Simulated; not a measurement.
# Dielectric response of CaF2 (110) films, part 6 of 7

How well do thin fluorite CaF2 (110) films screen a perpendicular field?

Plane-wave DFT, PBE, built-in PAW (the session's first sound run).

So far. Step 35 (Response with the atoms relaxed, 27 atoms, units 9): The induced dipole is that of a conductor 16.24 Å thick. Step 36 (Relaxation, 36 atoms, units 12): The gap is 5.72 eV, with the valence edge 6.72 eV and the conduction edge 1.01 eV under the upper vacuum level.

### Step 38. Single point on the relaxed film, 36 atoms, units 12

The next thickness, treated alike, so that differences show the interior and the faces cancel.

Contents of input.yaml:

```yaml
crystal:
  lattice:
    - [3.86080303, 0.0, 0.0]
    - [0.0, 5.46, 0.0]
    - [0.0, 0.0, 39.234416639]
  atoms:
    - { symbol: Ca, position: [0.5, 0.5, 0.2291676243] }
    - { symbol: F, position: [0.0, 0.7387893574, 0.2245006641] }
    - { symbol: F, position: [0.0, 0.2612106426, 0.2245006641] }
    - { symbol: Ca, position: [0.0, 0.0, 0.2724409297] }
    - { symbol: F, position: [0.5, 0.2498730124, 0.2752654251] }
    - { symbol: F, position: [0.5, 0.7501269876, 0.2752654251] }
    - { symbol: Ca, position: [0.5, 0.5, 0.3256761359] }
    - { symbol: F, position: [0.0, 0.7509378899, 0.3245833956] }
    - { symbol: F, position: [0.0, 0.2490621101, 0.3245833956] }
    - { symbol: Ca, position: [0.0, 0.0, 0.3744867383] }
    - { symbol: F, position: [0.5, 0.250900792, 0.3749735175] }
    - { symbol: F, position: [0.5, 0.749099208, 0.3749735175] }
    - { symbol: Ca, position: [0.5, 0.5, 0.4250906006] }
    - { symbol: F, position: [0.0, 0.7510126516, 0.4248770411] }
    - { symbol: F, position: [0.0, 0.2489873484, 0.4248770411] }
    - { symbol: Ca, position: [0.0, 0.0, 0.4748786104] }
    - { symbol: F, position: [0.5, 0.2509856815, 0.4750012451] }
    - { symbol: F, position: [0.5, 0.7490143185, 0.4750012451] }
    - { symbol: Ca, position: [0.5, 0.5, 0.5251213822] }
    - { symbol: F, position: [0.0, 0.7509856828, 0.5249987604] }
    - { symbol: F, position: [0.0, 0.2490143172, 0.5249987604] }
    - { symbol: Ca, position: [0.0, 0.0, 0.5749093936] }
    - { symbol: F, position: [0.5, 0.2510126472, 0.5751229632] }
    - { symbol: F, position: [0.5, 0.7489873528, 0.5751229632] }
    - { symbol: Ca, position: [0.5, 0.5, 0.6255132581] }
    - { symbol: F, position: [0.0, 0.7509007898, 0.6250264837] }
    - { symbol: F, position: [0.0, 0.2490992102, 0.6250264837] }
    - { symbol: Ca, position: [0.0, 0.0, 0.6743238626] }
    - { symbol: F, position: [0.5, 0.2509378882, 0.6754166038] }
    - { symbol: F, position: [0.5, 0.7490621118, 0.6754166038] }
    - { symbol: Ca, position: [0.5, 0.5, 0.7275590701] }
    - { symbol: F, position: [0.0, 0.7498730128, 0.7247345742] }
    - { symbol: F, position: [0.0, 0.2501269872, 0.7247345742] }
    - { symbol: Ca, position: [0.0, 0.0, 0.770832375] }
    - { symbol: F, position: [0.5, 0.2387893579, 0.7754993356] }
    - { symbol: F, position: [0.5, 0.7612106421, 0.7754993356] }
kpoints:
  mp_grid: { grid: [8, 6, 1] }
hamiltonian:
  xc: pbe
scf:
  occupations: { method: fixed }
  convergence: { dr2_threshold: 1.0e-09 }
efield:
  axis: 3
  dipole_correction: true
  ramp_position: 0.97
  ramp_width: 0.06
output:
  eigenvalues: true
  dos: { projected: true, e_range: [-7, 7] }
  write_potential: true
  write_density: true
  volumetric_format: npy
checkpoint:
  write: end12.run
  compress: false
  write_wavefunctions: false
```

Run with:

```sh
dft run input.yaml --threads 16 --pin off --max-ram 32768MiB --backend cpu --events-out ev --progress --plain --runs-dir out
```

Numbers of over 12 decimals in the logs are rounded to 6 here.

The log of the run:

```text
[...]
Crystal: 36 atoms, lattice volume = 827.061 Å³
Basis set: ecut = 420 eV, 16189 PW (Γ)
Bands: 180, of which v1, the nominal top of the filled ones, is band 144 counted from 1 (143 counted from 0)
Symmetry: 4 space group operations
k-points: 20 of 48
[...]
k-point 1: bands = [... 140 lower, -1.1526, -1.1453, -0.5949, -0.5945, 5.4111, 5.4168, 6.4669, 6.5856, ... 32 higher]
  k-point 2: bands = [... 140 lower, -1.2040, -1.2004, -0.9494, -0.9491, 5.7871, 5.7918, 6.9126, 7.1310, ... 32 higher]
  k-point 19: bands = [... 140 lower, -1.1368, -1.1366, -1.1270, -1.1267, 7.3236, 7.3240, 7.3473, 7.3476, ... 32 higher]
[key lines of the parts left out:]
SCF converged after 9 iterations
Free energy (F): -41276.154271 eV
Fermi energy:    -0.447286 eV
Dipole field:    D = 0.000008 V/Å  (p = 0.000037 e·Å, saw-weighted, corrected)
Work function:   Φ+ = 6.7212 eV   Φ− = 6.7217 eV
```

The job ended after 52 s (16 threads of Arm Neoverse V1, shared host; peak memory 10 GiB).

Running mean over 1.93 Å of the planar mean; the ramp of the sawtooth is left out. The electron's electrostatic potential energy less the highest filled level by z:

```csv
z (Å),electron's electrostatic potential energy less the highest filled level (eV)
4,6.72
6,6.72
8,2.88
10,-1.45
12,-0.213
14,-0.692
16,-0.506
18,-0.599
20,-0.568
22,-0.609
24,-0.578
26,-0.663
28,-0.509
30,-0.896
32,6.33
34,6.72
```

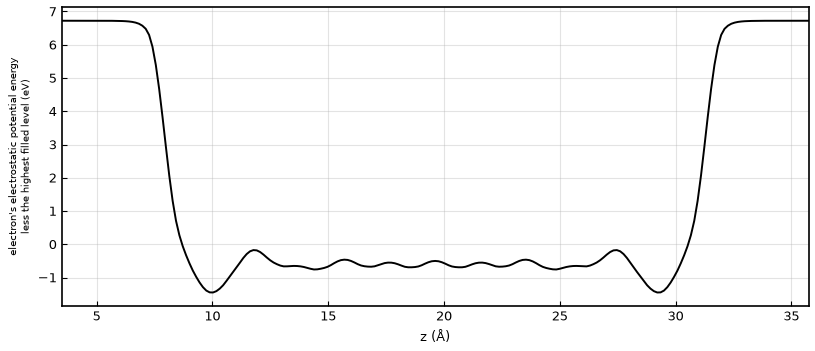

Electron's electrostatic potential energy less the highest filled level, plotted against z.

The gap is 5.72 eV, with the valence edge 6.72 eV and the conduction edge 1.00 eV under the upper vacuum level.

### Step 39. Atoms held, 36 atoms, units 12, field 0.05 V/Å

Edit input.yaml of step 38 so:

```diff
@@ -48,3 +48,3 @@
   occupations: { method: fixed }
-  convergence: { dr2_threshold: 1.0e-09 }
+  convergence: { dr2_threshold: 1.0e-10 }
 efield:
@@ -54,5 +54,4 @@
   ramp_width: 0.06
+  amplitude: 0.05
 output:
-  eigenvalues: true
-  dos: { projected: true, e_range: [-7, 7] }
   write_potential: true
@@ -60,5 +59 @@
   volumetric_format: npy
-checkpoint:
-  write: end12.run
-  compress: false
-  write_wavefunctions: false
```

The log of the run:

```text
[...]
Crystal: 36 atoms, lattice volume = 827.061 Å³
Basis set: ecut = 420 eV, 16189 PW (Γ)
Bands: 180, of which v1, the nominal top of the filled ones, is band 144 counted from 1 (143 counted from 0)
Symmetry: 4 space group operations
k-points: 20 of 48
[...]
k-point 0: bands = [... 140 lower, -0.9720, -0.8496, -0.6836, -0.2114, 4.9668, 5.5717, 6.1247, 6.3282, ... 32 higher]
  k-point 1: bands = [... 140 lower, -1.0079, -0.9808, -0.8308, -0.3586, 5.1063, 5.7155, 6.2864, 6.5404, ... 32 higher]
  k-point 2: bands = [... 140 lower, -1.1848, -1.0938, -0.9908, -0.7135, 5.4808, 6.0932, 6.7056, 6.8842, ... 32 higher]
  k-point 19: bands = [... 140 lower, -1.1209, -1.1018, -0.9517, -0.8988, 7.0543, 7.1518, 7.2438, 7.4124, ... 32 higher]
[key lines of the parts left out:]
SCF converged after 13 iterations
Free energy (F): -41276.156228 eV
Fermi energy:    -0.211389 eV
Dipole field:    D = 0.017119 V/Å  (p = 0.078243 e·Å, saw-weighted, corrected)
```

The job ended after 60 s (16 threads; peak memory 10 GiB; 16 min of CPU time).

The dipole is 0.0782 e·Å, and the gap on the mesh 5.178 eV.

### Step 40. Single point, 36 atoms, units 12, field -0.05 V/Å

Edit input.yaml of step 39 so:

```diff
@@ -54,3 +54,3 @@
   ramp_width: 0.06
-  amplitude: 0.05
+  amplitude: -0.05
 output:
```

The log of the run:

```text
[...]
Crystal: 36 atoms, lattice volume = 827.061 Å³
Basis set: ecut = 420 eV, 16189 PW (Γ)
Bands: 180, of which v1, the nominal top of the filled ones, is band 144 counted from 1 (143 counted from 0)
Symmetry: 4 space group operations
k-points: 20 of 48
[...]
k-point 0: bands = [... 140 lower, -0.9717, -0.8494, -0.6839, -0.2111, 4.9670, 5.5717, 6.1215, 6.3273, ... 32 higher]
  k-point 1: bands = [... 140 lower, -1.0077, -0.9804, -0.8311, -0.3583, 5.1065, 5.7154, 6.2827, 6.5399, ... 32 higher]
  k-point 2: bands = [... 140 lower, -1.1851, -1.0935, -0.9905, -0.7132, 5.4809, 6.0932, 6.7019, 6.8838, ... 32 higher]
  k-point 19: bands = [... 140 lower, -1.1206, -1.1016, -0.9514, -0.8984, 7.0539, 7.1516, 7.2436, 7.4123, ... 32 higher]
[key lines of the parts left out:]
SCF converged after 13 iterations
Free energy (F): -41276.156224 eV
Fermi energy:    -0.211065 eV
Dipole field:    D = -0.017102 V/Å  (p = -0.078165 e·Å, saw-weighted, corrected)
```

Wall time 60 s (16 threads); peak memory 10 GiB; 16 min of CPU time.

The dipole is -0.0782 e·Å, and the gap on the mesh 5.178 eV.

### Step 41. Response with the atoms held, 36 atoms, units 12

This step: plane-wave DFT, PBE, built-in PAW; response to a field along the normal, atoms held.

Local field over the applied field, running mean. From the potentials at -0.05 and 0.05 V/Å; running mean over 1.93 Å, taken twice. Local field over applied field against z:

```csv
z (Å),local field over applied field
5.0,0.998
7.5,0.775
10.0,0.419
12.5,0.443
15.0,0.441
17.5,0.440
20.0,0.441
22.5,0.440
25.0,0.439
27.5,0.446
30.0,0.438
32.5,0.920
```

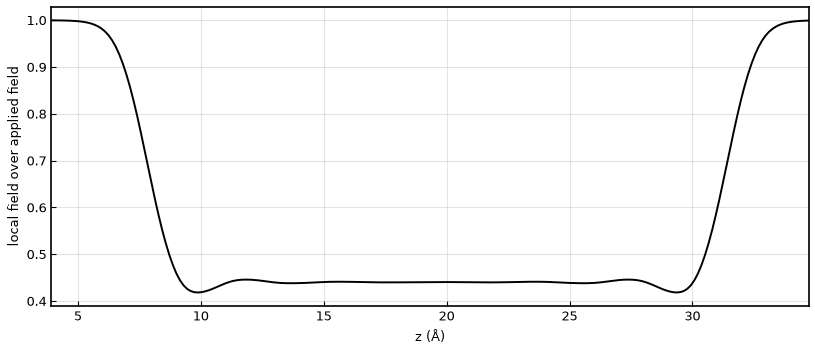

Local field over applied field against z.

The induced dipole is that of a conductor 13.43 Å thick.

### Step 42. Electronic ε from the series

This step: plane-wave DFT, PBE, built-in PAW; permittivity from the thickness series, atoms held.

Each added layer adds t(1 − 1/ε) to the dipole term, so the slope against thickness gives ε without a choice of where the film ends.

This step gave:

| Property | Result |
| --- | --- |
| slope | 0.5601 |
| intercept of the fit | 1.321 Å |
| ε of the interior | 2.273 |

Table of equivalent conductor thickness by distance between the outer atoms:

```csv
distance between the outer atoms (Å),equivalent conductor thickness (Å)
5.92,4.62
7.87,5.74
9.84,6.83
11.80,7.93
15.73,10.1
21.62,13.4
```

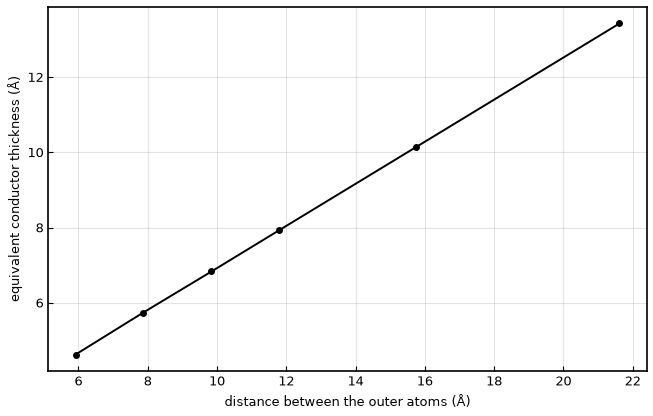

Equivalent conductor thickness, plotted against distance between the outer atoms.

By hand, from the thinnest and the thickest film: slope = (13.426 − 4.624) / (21.618 − 5.918) = 0.561, so ε = 1/(1 − 0.561) = 2.28.

### Step 43. Static ε from the series

This step: plane-wave DFT, PBE, built-in PAW; permittivity from the thickness series, atoms relaxed.

The same fit for the relaxed films. The nearer its slope lies to 1, the more ε hangs on small errors.

This step gave:

```yaml
slope: 0.8982
intercept_of_the_fit: 2.123 Å
eps_of_the_interior: 9.825
```

Equivalent conductor thickness against distance between the outer atoms:

```csv
distance between the outer atoms (Å),equivalent conductor thickness (Å)
5.92,7.42
9.84,11.0
15.73,16.2
```

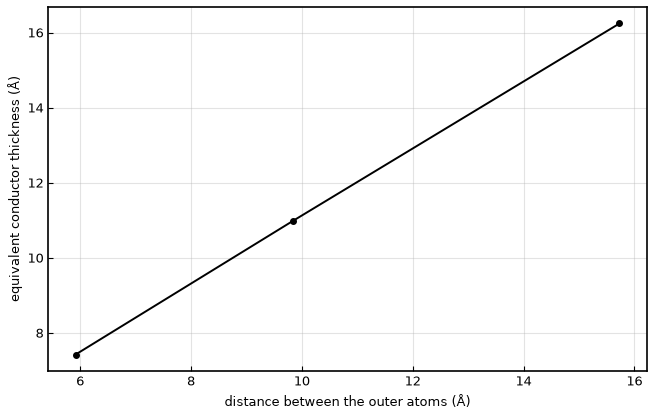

Equivalent conductor thickness against distance between the outer atoms.

By hand, from the thinnest and the thickest film: slope = (16.243 − 7.425) / (15.730 − 5.918) = 0.899, so ε = 1/(1 − 0.899) = 9.87. One nm of such a film has the capacitance of 3.9/9.87 = 0.40 nm of SiO₂ (its equivalent oxide thickness).

### Step 44. The bulk crystal

This step: plane-wave DFT, PBE, built-in PAW.

System of this step: fluorite CaF2. Symmetry: Fm-3m, No. 225, cubic system. The conventional cell has a = 5.460 Å, b = 5.460 Å, c = 5.460 Å, α = 90.00°, β = 90.00°, γ = 90.00°. Ca has 8 F at 2.36 Å nearest. Nearest to F lie 4 Ca at 2.36 Å. Farther neighbours and most contacts between anions are not listed.

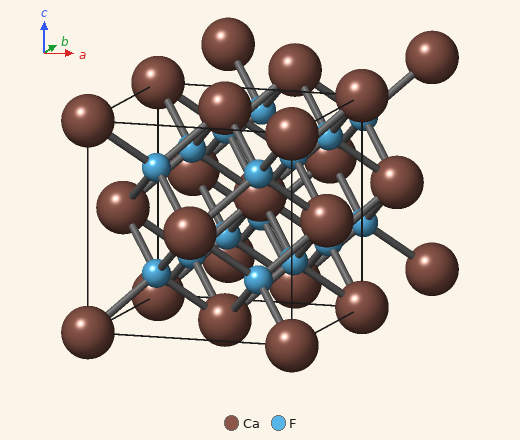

The cell of this step (calcium brown, fluorine blue). 1×2×1 conventional cells are drawn. Some periodic images of atoms are drawn too.

Band edges are better read in the bulk than in a thin slab, where confinement and surface states shift them. The bulk run gives them against its mean potential.

Contents of input.yaml:

```yaml
crystal:
  lattice:
    - [0.0, 2.73, 2.73]
    - [2.73, 0.0, 2.73]
    - [2.73, 2.73, 0.0]
  atoms:
    - { symbol: Ca, position: [0.0, 0.0, 0.0] }
    - { symbol: F, position: [0.25, 0.25, 0.25] }
    - { symbol: F, position: [0.75, 0.75, 0.75] }
kpoints:
  mp_grid: { grid: [10, 10, 10] }
  band_path: { path: [VBM, CBM], npoints: 1 }
hamiltonian:
  xc: pbe
scf:
  occupations: { method: fixed }
  convergence: { dr2_threshold: 1.0e-09 }
output:
  eigenvalues: true
checkpoint:
  write: bulk.run
  compress: false
  write_wavefunctions: false
```

The log of the run:

```text
[...]
Crystal: 3 atoms, lattice volume = 40.693 Å³
Basis set: ecut = 420 eV, 821 PW (Γ)
Bands: 16, of which v1, the nominal top of the filled ones, is band 12 counted from 1 (11 counted from 0)
Symmetry: 48 space group operations
[...]
k-points: 47 of 1000
[...]
SCF iter   1: F=—  HF=-3439.802923 eV  |F-HF|=—  |Δ(HF+E_count)|=         —  Δρ=9.83e-4  dr2=2.60e-4  ethr=1.77e-3  ⟨swp⟩=4.4  Hψ=3791  notcnv=0  defer=43
[...]
SCF iter   8: F=-3439.803183 eV  HF=-3439.803183 eV  |F-HF|=4.09e-10  |Δ(HF+E_count)|=  8.12e-10  Δρ=1.09e-6  dr2=4.53e-10  ethr=4.17e-12  ⟨swp⟩=4.0  Hψ=2832  notcnv=0
SCF 1 converged in 8 iterations: F = -3439.803183 eV  dr2 = 4.53e-10
[...]
SCF converged after 8 iterations
Free energy (F): -3439.803183 eV
[...]
Internal energy: -3439.803183 eV  (E = F + TS)
E sigma→0 (E₀):  -3439.803183 eV
Fermi energy:    3.336878 eV
[...]
--- Band table (eV; the first three rows and the last of 47) ---
  k-point 0: bands = [... 8 lower, 1.2299, 3.0821, 3.0821, 3.0821, 10.6445, 12.5126, 12.5126, 14.5717]
  k-point 1: bands = [... 8 lower, 1.3134, 2.9621, 3.0352, 3.0352, 10.9066, 12.5339, 12.5339, 14.4719]
  k-point 2: bands = [... 8 lower, 1.5277, 2.6801, 2.9101, 2.9101, 11.5634, 12.5890, 12.5890, 14.2662]
  k-point 46: bands = [... 8 lower, 2.1014, 2.4973, 3.0481, 3.2584, 11.7518, 13.1260, 13.1311, 13.4723]
```

Run time: 0.62 s. Hardware: 16 threads; peak memory 0.35 GiB.

Numbers from this step:

```
gap on the k-mesh                  : 7.308 eV
gap along the path                 : 7.308 eV
smallest direct gap along the path : 7.562 eV
gap, the smaller of path and mesh  : 7.308 eV
```

The gap is 7.31 eV.

### Step 45. Band edges against the vacuum, levels PBE

This step: plane-wave DFT, PBE, built-in PAW; band edges against the vacuum, bulk levels by PBE.

System of this step: CaF2 (110), 12 units. The cell holds 36 atoms: 12 Ca and 24 F. Its edges and angles: a = 3.861 Å, b = 5.460 Å, c = 39.234 Å, α = 90.0°, β = 90.0°, γ = 90.0°. It derives from CaF2 (fluorite CaF2). Vacuum lies along c.

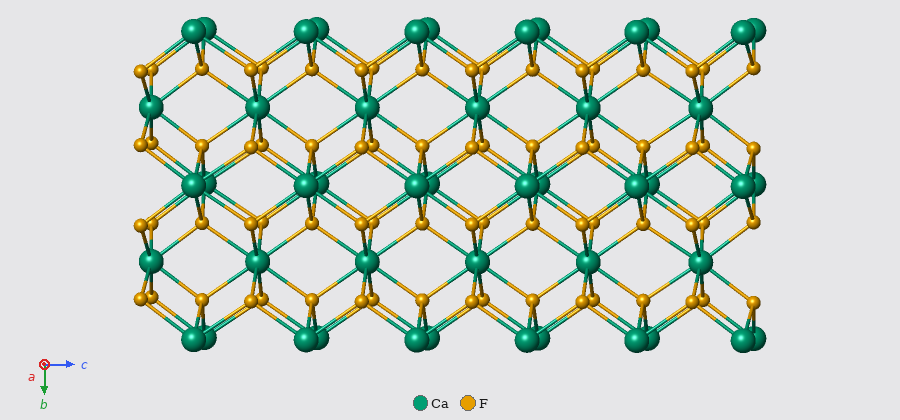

The cell of this step (calcium teal, fluorine orange). 1×2×1 cells are drawn. Some periodic images of atoms are drawn too.

The averaged potential in the middle of the thickest slab ties the bulk's levels to the vacuum level.

Contents of align.yaml:

```yaml
surface:
  bulk: { run: bulk.run }
  slab: { run: end12.run, axis: 3 }
  face: plus
  period: 1.9304
```

Run with:

```sh
dft align-bands align.yaml -- --threads 16 --pin off
```

The log of the run:

```text
plus face
ionisation energy 7.175 eV
electron affinity -0.132 eV
  bulk: levels by pbe on the potential of pbe; from 18.65 to 20.58 Å its average varies by 0.1889 eV and climbs by -0.0000; the bulk's density to 1.78 % (its layers are strained against the bulk's: take a thicker slab or side, or run the bulk at their strain)
  vacuum: slopes by 0.0001 eV/Å; line-up 7.3186 eV
  the slab's own level stands +0.454 eV from the bulk's
  of the slab's run: its band edges are its mesh's, and a band can turn off it. A run with kpoints.band_path: { path: [VBM, CBM], npoints: 1 } finds the zone's; the potential's macroscopic average varies by 0.1889 eV from 18.652 to 20.582 Å, more than 0.03 eV: the crystal is too thin there to have an interior, or the window reaches out of it, or the period is not the layers'
```

Run time: 0.07 s. Hardware: 16 threads.

This step gave:

- ionisation energy: 7.175 eV
- electron affinity: -0.1325 eV
- slab level shift: 0.4540 eV

Check by hand: ionisation energy less affinity, 7.18 − (-0.13) = 7.31 eV, is the bulk gap at this level.

The program warns that the averaged potential varies by 0.19 eV in the slab's middle, which these edges carry as an error.

(Continued in part 7 of 7.)

[Logs are printed without paths, hosts, clocks, repeated set-up lines and the standing remarks that a program may print on its own settings, such as how far it seeks lower states.]

[Hosts, paths, dates, database ids (printed as entryN), source tags and the programs' standing remarks are cut or masked in the printed files.]

[Maps of the electrostatic potential energy from the program leave out the sawtooth potential of an applied field or a dipole correction, so their vacuum need not be flat; planar profiles and work functions include it.]
